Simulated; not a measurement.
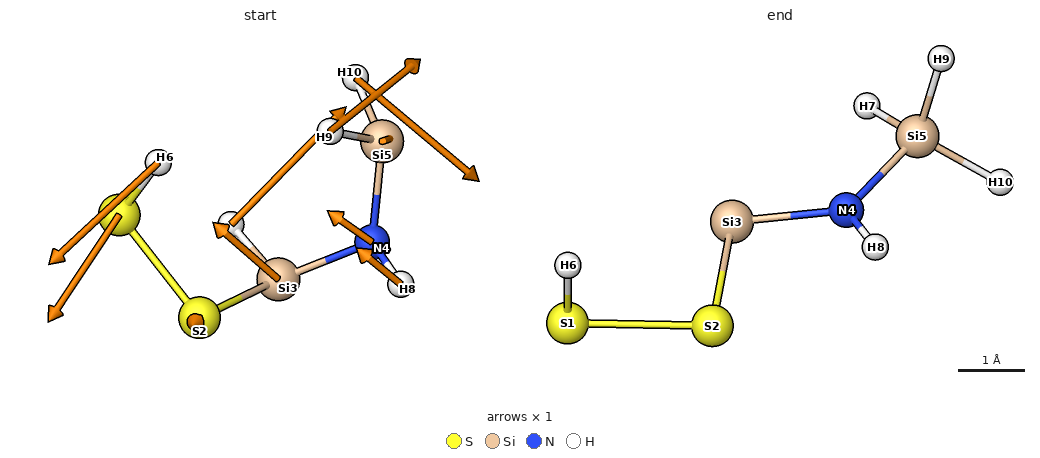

The structure of Si2NH5S2 before (left) and after (right) a relaxation, at one scale. The orange arrows give the displacements, at their true length.

The picture is a ball-and-stick view, seen at a tilt.

The run was meant to prepare an end point of a later path (torsion) calculation, from a guessed geometry; whether the relaxed structure still is that end point isn't judged here.

These are results of an electronic-structure code, RKS PBE0/6-31G, not measurements.

The input:
```yaml
crystal:
  periodic: [false, false, false]
  atoms:
    - { symbol: S, position_ang: [-0.8925, 2.0771, 1.0542] }
    - { symbol: S, position_ang: [0.4372, 0.8409, 1.8629] }
    - { symbol: Si, position_ang: [1.48781, 2.25862, 3.13652] }
    - { symbol: "N", position_ang: [0.91182, 1.98317, 4.67241] }
    - { symbol: Si, position_ang: [-0.43207, 2.70319, 5.19911] }
    - { symbol: H, position_ang: [-1.988, 1.8892, 1.8428] }
    - { symbol: H, position_ang: [1.42998, 3.5813, 2.61931] }
    - { symbol: H, position_ang: [0.99869, 1.04843, 4.95379] }
    - { symbol: H, position_ang: [-1.59122, 2.04004, 4.49268] }
    - { symbol: H, position_ang: [-0.43587, 4.15555, 5.01855] }
basis:
  gaussian: { orbitals: "6-31G" }
hamiltonian:
  xc: pbe0
relax:
  f_tol: 0.015
  max_steps: 40
output:
  orbitals: {}
```

Command:
```bash
dft run input.yaml --threads 1 --pin off --max-ram 2048MiB --backend cpu --events-out ev --progress --plain --runs-dir out
```

> Summarise the run.

The relaxation stopped without meeting its thresholds, so the last structure isn't shown to be converged. It used up its limit of 40 steps. The largest moves after the best rigid fit, 2.55 Å, are those of H7 and H10. Largest moves by element: H 2.55 Å, S 2.09 Å, Si 1.47 Å, N 0.90 Å. Near-neighbour distances that change, for instance: Si3–H7 1.421 → 3.243 Å, Si5–H7 3.301 → 1.499 Å, Si3–Si5 2.853 → 3.167 Å, S1–S2 1.988 → 2.219 Å. New bonds form: Si5–H7 (3.30 → 1.50 Å). Bonds break: Si3–H7 (1.42 → 3.24 Å). Bond angles that change, for instance: S2–Si3–N4 105.4° → 93.7°, S2–S1–H6 102.5° → 94.6°, Si3–N4–H8 113.1° → 119.9°. Among other motions, groups turn about S2–Si3 by about 60°. After 39 geometry steps the energy has fallen by 4.498 eV. Largest force component: 5.1 eV/Å at the start, 0.56 eV/Å at the end. The run took 3.8 min on 1 thread of Arm Neoverse V1, with other jobs on the host, peak memory 0.18 GiB.
